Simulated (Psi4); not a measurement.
# PBE0/def2-TZVP (core potential, sweep point 3) run of H2Sn (SnH2)

Aim: the vertical singlet–triplet gap of H2Sn (SnH2) at PBE0/def2-TZVP (core potential, sweep point 3), from 2 runs. 

The results are computed with Psi4 1.11.

**1. The structure to begin with**

H2Sn has 3 atoms, charge 0, and is taken as a singlet. SMILES: `[H][Sn][H]`. Geometry: a GFN2-xTB relaxation, a rough one for these elements and not checked as a minimum.

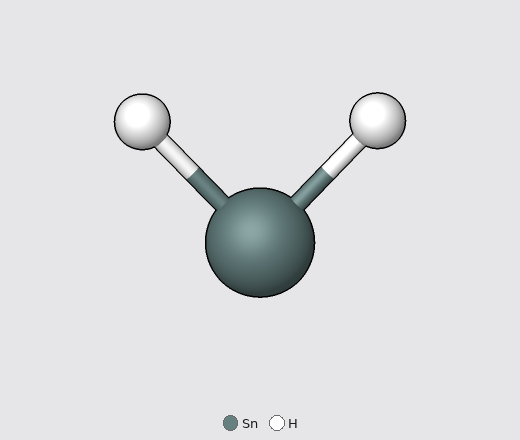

The structure, seen from a chosen angle (tin teal, hydrogen white).

**2. A single-point energy at PBE0/def2-TZVP (core potential, sweep point 3)**

h2sn.py

```python
import psi4

psi4.set_memory(1600000000)
psi4.set_num_threads(1)
psi4.core.set_output_file('psi4.out', False)

m = psi4.geometry("""
Sn     0.005160    -0.008860    -0.870070
H      1.236480    -0.017770     0.442810
H     -1.241640     0.026630     0.427260
symmetry c1
""")

psi4.set_options({
    'basis': 'def2-TZVP',
    'puream': True,
    'scf_type': 'pk',
    'dft_radial_points': 35,
    'dft_spherical_points': 110,
})

e_tot = psi4.energy("PBE0")
print('E =', round(e_tot, 9))
```

Launch:

```console
python h2sn.py
```

psi4.out, shortened:

```text
[...]
    !!!  WARNING: ECP capability is in beta. Please check occupations closely.  !!!
[...]
  Running in c1 symmetry.
[...]
  Nuclear repulsion =   13.150224996113383
[...]
  Multiplicity = 1
[...]
  Nalpha       = 12
  Nbeta        = 12
[...]
    Number of basis functions: 62
[...]
 WARNING: Atomic UHF is not converging! Try casting from a smaller basis or call Rob at CCMST.
   -------------------------
[...]
   @RKS iter   1:  -215.32041062602534   -1.16440e+00   9.06022e-03 ADIIS/DIIS
[...]
   @RKS iter   7:  -215.45754115936867   -1.24732e-08   5.83089e-07 DIIS
[...]
    Orbital Energies [Eh]
    ---------------------
    Doubly Occupied:
       1A     -5.143752     2A     -3.484882     3A     -3.471636
       4A     -3.468207     5A     -1.046469     6A     -1.042417
       7A     -1.039308     8A     -1.031230     9A     -1.027551
      10A     -0.485025    11A     -0.295949    12A     -0.247412
[...]
  @RKS Final Energy:  -215.45754115936867
   => Energetics <=
    Nuclear Repulsion Energy =             13.1502249961133835
    One-Electron Energy =                -403.6637553508808764
    Two-Electron Energy =                 189.3537516995767760
    DFT Exchange-Correlation Energy =     -14.2977625041779319
    Empirical Dispersion Energy =           0.0000000000000000
    VV10 Nonlocal Energy =                  0.0000000000000000
    Total Energy =                       -215.4575411593686738
[...]
 Multipole Moments:
 ------------------------------------------------------------------------------------
     Multipole            Electronic (a.u.)      Nuclear  (a.u.)        Total (a.u.)
 ------------------------------------------------------------------------------------
 L = 1.  Multiply by 2.5417464519 to convert [e a0] to [Debye]
 Dipole X            :         -0.0261803            0.0241694           -0.0020109
 Dipole Y            :         -4.3212609            3.9541868           -0.3670742
 Dipole Z            :          0.0000134            0.0000000            0.0000134
 Magnitude           :                                                    0.3670797
[...]
```

The script printed:

```text
E = -215.457541159
```

It took 2.8 s on 1 thread of AMD EPYC 7R13 (Zen 3), shared host; peak memory 0.24 GiB.

**3. The triplet**

job.py

```python
import psi4

psi4.set_memory(1600000000)
psi4.set_num_threads(1)
psi4.core.set_output_file('h2sn.out', False)

m = psi4.geometry("""
0 3
Sn     0.005160    -0.008860    -0.870070
H      1.236480    -0.017770     0.442810
H     -1.241640     0.026630     0.427260
symmetry c1
""")

psi4.set_options({
    'basis': 'def2-TZVP',
    'reference': 'uks',
    'puream': True,
    'scf_type': 'pk',
    'dft_radial_points': 35,
    'dft_spherical_points': 110,
    'maxiter': 100,
})

E = psi4.energy("PBE0")
print(f'total energy {E:.8f} hartree = {E * 27.211386:.5f} eV')
```

Launch:

```console
python job.py
```

h2sn.out, shortened:

```text
[...]
    !!!  WARNING: ECP capability is in beta. Please check occupations closely.  !!!
[...]
  Running in c1 symmetry.
[...]
  Nuclear repulsion =   13.150224996113383
[...]
  Multiplicity = 3
[...]
  Nalpha       = 13
  Nbeta        = 11
[...]
    Number of basis functions: 62
[...]
   @UKS iter   1:  -215.25511717263842   -1.09910e+00   9.30292e-03 ADIIS/DIIS
[...]
   @UKS iter   8:  -215.39987781628275   -8.34329e-08   8.85897e-07 DIIS
[...]
   @S^2 Observed:                2.003285805E+00
[...]
    Orbital Energies [Eh]
    ---------------------
    Alpha Occupied:
       1A     -5.152310     2A     -3.484937     3A     -3.484271
       4A     -3.481292     5A     -1.049657     6A     -1.048902
       7A     -1.047667     8A     -1.044489     9A     -1.044369
      10A     -0.515547    11A     -0.325197    12A     -0.295726
      13A     -0.193068
    Alpha Virtual:
      14A     -0.015317    15A      0.024580    16A      0.090095
      17A      0.097353    18A      0.100799    19A      0.146471
      20A      0.151145    21A      0.153615    22A      0.159781
      23A      0.280857    24A      0.312010    25A      0.363638
[...]
  @UKS Final Energy:  -215.39987781628275
   => Energetics <=
    Nuclear Repulsion Energy =             13.1502249961133835
    One-Electron Energy =                -403.4169507540274253
    Two-Electron Energy =                 189.1458620287677093
    DFT Exchange-Correlation Energy =     -14.2790140871363889
    Empirical Dispersion Energy =           0.0000000000000000
    VV10 Nonlocal Energy =                  0.0000000000000000
    Total Energy =                       -215.3998778162827534
[...]
 Multipole Moments:
 ------------------------------------------------------------------------------------
     Multipole            Electronic (a.u.)      Nuclear  (a.u.)        Total (a.u.)
 ------------------------------------------------------------------------------------
 L = 1.  Multiply by 2.5417464519 to convert [e a0] to [Debye]
 Dipole X            :         -0.0266703            0.0241694           -0.0025009
 Dipole Y            :         -4.3784964            3.9541868           -0.4243096
 Dipole Z            :          0.0000005            0.0000000            0.0000005
 Magnitude           :                                                    0.4243170
[...]
```

The script printed:

```text
total energy -215.39987782 hartree = -5861.32922 eV
```

Run time: 3.3 s. Hardware: 1 thread of AMD EPYC 7R13 (Zen 3), shared host; peak memory 0.24 GiB.

**4. Summary of results**

At PBE0/def2-TZVP (core potential, sweep point 3):

| quantity | value |
| --- | --- |
| singlet: total energy | -215.45754 Eh |
| singlet: dipole moment | 0.93 D |
| singlet: HOMO energy | -6.73 eV |
| singlet: LUMO energy | -2.99 eV |
| singlet: HOMO–LUMO gap | 3.74 eV |
| triplet: total energy | -215.39988 Eh |
| triplet: dipole moment | 1.08 D |
| triplet: HOMO energy (highest over α and β) | -5.25 eV |
| triplet: LUMO energy (lowest over α and β) | -4.68 eV |
| triplet: ⟨S²⟩ | 2.003 |
| vertical energy of the triplet above the singlet | 1.569 eV |

What this shows: At this shape the triplet lies 1.57 eV (151 kJ/mol) above the singlet.
